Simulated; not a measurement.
# Run report: LiI, geometry relaxation

LiI, computed with RHF-CCSD(T), frozen core/def2-TZVPD.

Figures and captions count atoms from 1; the log counts them from 0 in places.

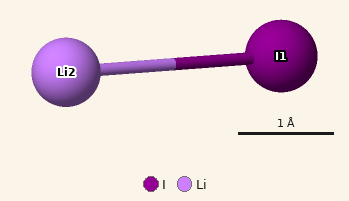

Fig. 1: The structure as given in the input (ball-and-stick view, seen at a tilt; atoms are numbered from 1 in the order of the input). Sticks mark near contacts. Bond lengths as drawn: I–Li 2.67 Å.

Input file
```yaml
crystal:
  periodic: [false, false, false]
  atoms:
    - { symbol: I, position_ang: [0.0, 0.0, 0.0] }
    - { symbol: Li, position_ang: [2.67, 0.0, 0.0] }
basis:
  gaussian: { orbitals: def2-TZVPD }
hamiltonian:
  xc: hf
output:
  forces: true
correlation:
  method: ccsd_t
relax:
  f_tol: 0.003
  max_steps: 120
```

Hardware: 1 thread of Arm Neoverse V2, 128 GiB of memory available, shared host.

Run as:
```bash
dft run input.yaml --threads 1 --pin off --max-ram 2560MiB --backend cpu --events-out ev --progress --plain --runs-dir out
```

Log
```
The last accepted step is kept in [file] (removed where the run ends without a failure and the disk answers)
Engine: dft, aarch64-unknown-linux-gnu
Functional definition: HF
  exchange = exact_x
  correlation = 0
770 factors; integrals over basis functions are off by at most 2.6e-4 eV
mean field evaluation 1: about -8276.8797 eV, gradient 1.1e1 eV
mean field evaluation 2: about -8276.8795 eV, gradient 1.1e1 eV
mean field evaluation 4: about -8277.3750 eV, gradient 7.9e-1 eV
mean field evaluation 8: about -8277.3774 eV, gradient 2.8e-2 eV
mean field evaluation 16: about -8277.3775 eV, gradient 2.5e-1 eV
mean field -8277.37740615 eV, -304.1880090680 hartree, gradient 1.0e-6 eV, S^2 0.000000; 0 other end points of the search recorded, 0 dependent functions left out
4 core orbitals not correlated: weight in the atoms' cores, before any rotation towards them, 1.000 or more for the frozen orbitals, at most 0.000 for the correlated occupied ones
reference -8277.37740615 eV, -304.1880090680 hartree; 10, 10 occupied and 62, 62 virtual orbitals, 770 factors
second order -14.51857843 eV of doubles, -0.00000000 eV of singles
cycle   1  -13.58405477 eV  change    9.3e-1 eV  update   5.9e-2
cycle   2  -13.88697911 eV  change   -3.0e-1 eV  update   1.4e-2
cycle   3  -13.89812297 eV  change   -1.1e-2 eV  update   4.9e-3
cycle   4  -13.89387502 eV  change    4.2e-3 eV  update   1.5e-3
cycle   5  -13.89416358 eV  change   -2.9e-4 eV  update   8.4e-4
cycle   6  -13.89482391 eV  change   -6.6e-4 eV  update   2.2e-4
cycle   7  -13.89473434 eV  change    9.0e-5 eV  update   8.7e-5
cycle   8  -13.89466130 eV  change    7.3e-5 eV  update   3.3e-5
cycle   9  -13.89468064 eV  change   -1.9e-5 eV  update   9.8e-6
cycle  10  -13.89468371 eV  change   -3.1e-6 eV  update   3.3e-6
perturbative tasks: 0 of 480
perturbative tasks: 32 of 480
perturbative tasks: 64 of 480
perturbative tasks: 96 of 480
perturbative tasks: 128 of 480
perturbative tasks: 160 of 480
perturbative tasks: 192 of 480
perturbative tasks: 224 of 480
perturbative tasks: 256 of 480
perturbative tasks: 288 of 480
perturbative tasks: 320 of 480
perturbative tasks: 352 of 480
perturbative tasks: 384 of 480
perturbative tasks: 416 of 480
perturbative tasks: 448 of 480
perturbative correction -0.26212466 eV, -0.0096329035 hartree
the calculation of the forces begins
relax step   1: F+E_penalty+E_count = -8291.53421451 eV  Δ(F+E_penalty+E_count) = +0.000e0 eV  max|allowed force component| = 9.930e-1 eV/Å  Δτ_max = 0.0000 Å  (47 SCF iters, accepted)
these checks for a lower state are left out or cut short: starts, cluster_reference, orbital_swaps, neighbouring_geometries, increment
770 factors; integrals over basis functions are off by at most 3.1e-4 eV
mean field -8277.44983545 eV, -304.1906707957 hartree, gradient 2.9e-6 eV, S^2 0.000000; 0 other end points of the search recorded, 0 dependent functions left out
4 core orbitals not correlated: weight in the atoms' cores, before any rotation towards them, 1.000 or more for the frozen orbitals, at most 0.000 for the correlated occupied ones
reference -8277.44983545 eV, -304.1906707957 hartree; 10, 10 occupied and 62, 62 virtual orbitals, 770 factors
second order -14.54975305 eV of doubles, -0.00000000 eV of singles
cycle   1  -13.61109644 eV  change    9.4e-1 eV  update   5.8e-2
cycle   2  -13.91279218 eV  change   -3.0e-1 eV  update   1.3e-2
cycle   3  -13.92194635 eV  change   -9.2e-3 eV  update   4.3e-3
cycle   4  -13.91844589 eV  change    3.5e-3 eV  update   1.2e-3
cycle   5  -13.91903103 eV  change   -5.9e-4 eV  update   5.8e-4
cycle   6  -13.91948018 eV  change   -4.5e-4 eV  update   1.6e-4
cycle   7  -13.91935941 eV  change    1.2e-4 eV  update   5.8e-5
cycle   8  -13.91933142 eV  change    2.8e-5 eV  update   2.1e-5
cycle   9  -13.91934512 eV  change   -1.4e-5 eV  update   6.3e-6
perturbative tasks: 0 of 480
perturbative tasks: 32 of 480
perturbative tasks: 64 of 480
perturbative tasks: 96 of 480
perturbative tasks: 128 of 480
perturbative tasks: 160 of 480
perturbative tasks: 192 of 480
perturbative tasks: 224 of 480
perturbative tasks: 256 of 480
perturbative tasks: 288 of 480
perturbative tasks: 320 of 480
perturbative tasks: 352 of 480
perturbative tasks: 384 of 480
perturbative tasks: 416 of 480
perturbative tasks: 448 of 480
perturbative correction -0.25840749 eV, -0.0094963002 hartree
the calculation of the forces begins
relax step   2: F+E_penalty+E_count = -8291.62758806 eV  Δ(F+E_penalty+E_count) = -9.337e-2 eV  max|allowed force component| = 9.442e-1 eV/Å  Δτ_max = 0.1947 Å  (43 SCF iters, accepted)
these checks for a lower state are left out or cut short: starts, cluster_reference, orbital_swaps, neighbouring_geometries, increment
770 factors; integrals over basis functions are off by at most 2.7e-4 eV
mean field evaluation 32: about -8277.5037 eV, gradient 3.1e0 eV
mean field -8277.51745382 eV, -304.1931557249 hartree, gradient 1.3e-6 eV, S^2 0.000000; 0 other end points of the search recorded, 0 dependent functions left out
4 core orbitals not correlated: weight in the atoms' cores, before any rotation towards them, 1.000 or more for the frozen orbitals, at most 0.000 for the correlated occupied ones
reference -8277.51745382 eV, -304.1931557249 hartree; 10, 10 occupied and 62, 62 virtual orbitals, 770 factors
second order -14.53448783 eV of doubles, -0.00000000 eV of singles
cycle   1  -13.59817631 eV  change    9.4e-1 eV  update   5.9e-2
cycle   2  -13.90013435 eV  change   -3.0e-1 eV  update   1.4e-2
cycle   3  -13.90983914 eV  change   -9.7e-3 eV  update   4.4e-3
cycle   4  -13.90612739 eV  change    3.7e-3 eV  update   1.3e-3
cycle   5  -13.90661704 eV  change   -4.9e-4 eV  update   6.5e-4
cycle   6  -13.90713283 eV  change   -5.2e-4 eV  update   1.7e-4
cycle   7  -13.90701739 eV  change    1.2e-4 eV  update   6.5e-5
cycle   8  -13.90697713 eV  change    4.0e-5 eV  update   2.4e-5
cycle   9  -13.90699210 eV  change   -1.5e-5 eV  update   7.2e-6
cycle  10  -13.90699277 eV  change   -6.7e-7 eV  update   2.2e-6
perturbative tasks: 0 of 480
perturbative tasks: 32 of 480
perturbative tasks: 64 of 480
perturbative tasks: 96 of 480
perturbative tasks: 128 of 480
perturbative tasks: 160 of 480
perturbative tasks: 192 of 480
perturbative tasks: 224 of 480
perturbative tasks: 256 of 480
perturbative tasks: 288 of 480
perturbative tasks: 320 of 480
perturbative tasks: 352 of 480
perturbative tasks: 384 of 480
perturbative tasks: 416 of 480
perturbative tasks: 448 of 480
perturbative correction -0.25944920 eV, -0.0095345821 hartree
the calculation of the forces begins
relax step   3: F+E_penalty+E_count = -8291.68389578 eV  Δ(F+E_penalty+E_count) = -5.631e-2 eV  max|allowed force component| = 3.282e-2 eV/Å  Δτ_max = 0.0672 Å  (37 SCF iters, accepted)
these checks for a lower state are left out or cut short: starts, cluster_reference, orbital_swaps, neighbouring_geometries, increment
770 factors; integrals over basis functions are off by at most 2.7e-4 eV
mean field -8277.51713728 eV, -304.1931440925 hartree, gradient 1.3e-6 eV, S^2 0.000000; 0 other end points of the search recorded, 0 dependent functions left out
4 core orbitals not correlated: weight in the atoms' cores, before any rotation towards them, 1.000 or more for the frozen orbitals, at most 0.000 for the correlated occupied ones
reference -8277.51713728 eV, -304.1931440925 hartree; 10, 10 occupied and 62, 62 virtual orbitals, 770 factors
second order -14.53506795 eV of doubles, -0.00000000 eV of singles
cycle   1  -13.59867212 eV  change    9.4e-1 eV  update   5.9e-2
cycle   2  -13.90061274 eV  change   -3.0e-1 eV  update   1.4e-2
cycle   3  -13.91028984 eV  change   -9.7e-3 eV  update   4.4e-3
cycle   4  -13.90658863 eV  change    3.7e-3 eV  update   1.3e-3
cycle   5  -13.90708285 eV  change   -4.9e-4 eV  update   6.5e-4
cycle   6  -13.90759531 eV  change   -5.1e-4 eV  update   1.7e-4
cycle   7  -13.90747932 eV  change    1.2e-4 eV  update   6.4e-5
cycle   8  -13.90743963 eV  change    4.0e-5 eV  update   2.3e-5
cycle   9  -13.90745480 eV  change   -1.5e-5 eV  update   7.2e-6
cycle  10  -13.90745553 eV  change   -7.3e-7 eV  update   2.2e-6
perturbative tasks: 0 of 480
perturbative tasks: 32 of 480
perturbative tasks: 64 of 480
perturbative tasks: 96 of 480
perturbative tasks: 128 of 480
perturbative tasks: 160 of 480
perturbative tasks: 192 of 480
perturbative tasks: 224 of 480
perturbative tasks: 256 of 480
perturbative tasks: 288 of 480
perturbative tasks: 320 of 480
perturbative tasks: 352 of 480
perturbative tasks: 384 of 480
perturbative tasks: 416 of 480
perturbative tasks: 448 of 480
perturbative correction -0.25939535 eV, -0.0095326033 hartree
the calculation of the forces begins
relax step   4: F+E_penalty+E_count = -8291.68398816 eV  Δ(F+E_penalty+E_count) = -9.238e-5 eV  max|allowed force component| = 2.834e-3 eV/Å  Δτ_max = 0.0031 Å  (39 SCF iters, accepted)
770 factors; integrals over basis functions are off by at most 2.7e-4 eV
mean field evaluation 64: about -8277.5171 eV, gradient 1.4e-6 eV
mean field -8277.51713728 eV, -304.1931440925 hartree, gradient 1.3e-6 eV, S^2 0.000000; 1 other end points of the search recorded, 0 dependent functions left out
4 core orbitals not correlated: weight in the atoms' cores, before any rotation towards them, 1.000 or more for the frozen orbitals, at most 0.000 for the correlated occupied ones
reference -8277.51713728 eV, -304.1931440925 hartree; 10, 10 occupied and 62, 62 virtual orbitals, 770 factors
second order -14.53506795 eV of doubles, -0.00000000 eV of singles
cycle   1  -13.59867212 eV  change    9.4e-1 eV  update   5.9e-2
cycle   2  -13.90061274 eV  change   -3.0e-1 eV  update   1.4e-2
cycle   3  -13.91028984 eV  change   -9.7e-3 eV  update   4.4e-3
cycle   4  -13.90658863 eV  change    3.7e-3 eV  update   1.3e-3
cycle   5  -13.90708285 eV  change   -4.9e-4 eV  update   6.5e-4
cycle   6  -13.90759531 eV  change   -5.1e-4 eV  update   1.7e-4
cycle   7  -13.90747933 eV  change    1.2e-4 eV  update   6.4e-5
cycle   8  -13.90743963 eV  change    4.0e-5 eV  update   2.3e-5
cycle   9  -13.90745480 eV  change   -1.5e-5 eV  update   7.2e-6
cycle  10  -13.90745553 eV  change   -7.3e-7 eV  update   2.2e-6
```

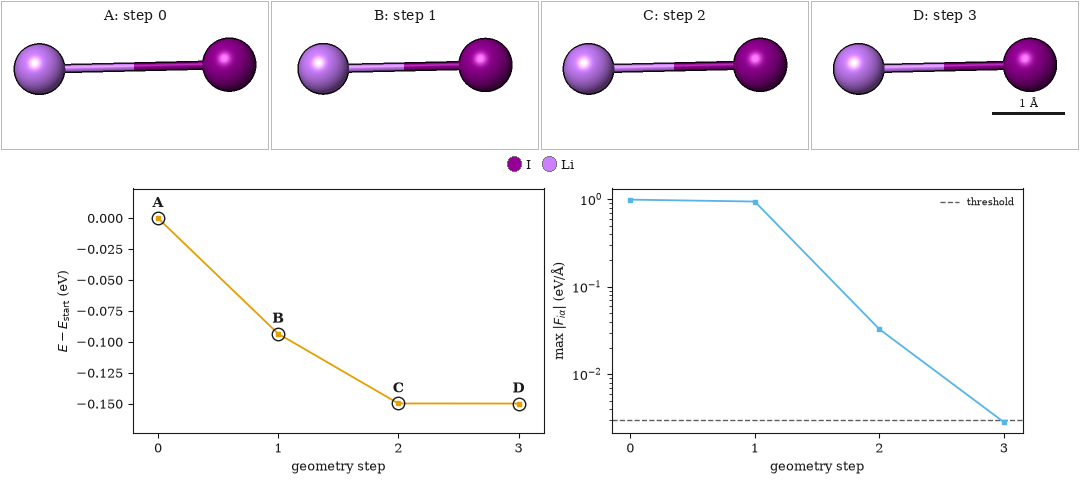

Fig. 2: Frames of the relaxation (ball-and-stick view, seen at a tilt) above the curves, on which the letters mark them (the first geometry is step 0 here and step 1 in the log).

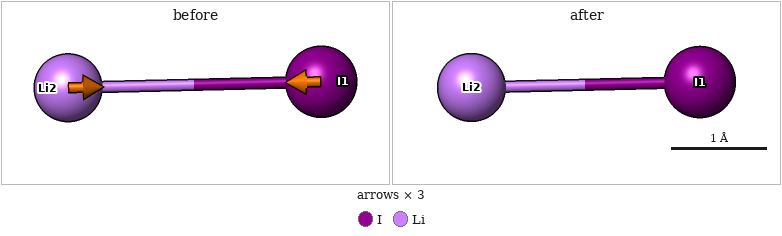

Fig. 3: Before (left) and after (right) the relaxation, at one scale (ball-and-stick view, seen at a tilt). The orange arrows give the displacements, magnified 3 times. The largest moves after the best rigid fit, 0.13 Å, are those of I1 and Li2. By element the largest moves are I 0.13 Å, Li 0.13 Å. Among the contacts that change: I1–Li2 2.670 → 2.409 Å. Over 3 geometry steps the energy falls by 0.150 eV. The largest force component goes from 0.99 to 0.0028 eV/Å. (Atoms are counted from 1 in the order of the input.)

```
perturbative tasks: 0 of 480
perturbative tasks: 32 of 480
perturbative tasks: 64 of 480
perturbative tasks: 96 of 480
perturbative tasks: 128 of 480
perturbative tasks: 160 of 480
perturbative tasks: 192 of 480
perturbative tasks: 224 of 480
perturbative tasks: 256 of 480
perturbative tasks: 288 of 480
perturbative tasks: 320 of 480
perturbative tasks: 352 of 480
perturbative tasks: 384 of 480
perturbative tasks: 416 of 480
perturbative tasks: 448 of 480
perturbative correction -0.25939535 eV, -0.0095326033 hartree
the calculation of the forces begins
Total energy: -8291.68398816 eV, -304.7137662597 hartree
Atom 0 at     0.130596    -0.000000     0.000000 Å, force    -0.002834    -0.000000    -0.000000 eV/Å
Atom 1 at     2.539404     0.000000    -0.000000 Å, force     0.002834     0.000000    -0.000000 eV/Å
Dipole moment:     1.576374     0.000000    -0.000000 e Å
```

Trajectory as extended XYZ (Å, eV, eV/Å), 4 frames, from step=1 to step=4
```
2
Properties=species:S:1:pos:R:3:forces:R:3 step=1 energy=-8291.53421
I     0.0000    0.0000    0.0000    0.9930   0.0000   0.0000
Li    2.6700    0.0000    0.0000   -0.9930   0.0000   0.0000
2
Properties=species:S:1:pos:R:3:forces:R:3 step=2 energy=-8291.62759
I     0.1947    0.0000    0.0000   -0.9442   0.0000   0.0000
Li    2.4753    0.0000    0.0000    0.9442   0.0000   0.0000
2
Properties=species:S:1:pos:R:3:forces:R:3 step=3 energy=-8291.68390
I     0.1275    0.0000    0.0000    0.0328   0.0000   0.0000
Li    2.5425    0.0000    0.0000   -0.0328   0.0000   0.0000
2
Properties=species:S:1:pos:R:3:forces:R:3 step=4 energy=-8291.68399
I     0.1306    0.0000    0.0000   -0.0028   0.0000   0.0000
Li    2.5394    0.0000    0.0000    0.0028   0.0000   0.0000
```

Key numbers

```tsv
quantity	value
outcome	converged
total energy	−8291.6840 eV
mean-field energy	−8277.5171 eV
T1 diagnostic	0.005
largest force (length of the vector) at the end	0.003 eV/Å
wall time	72 s
peak memory	0.32 GiB
```
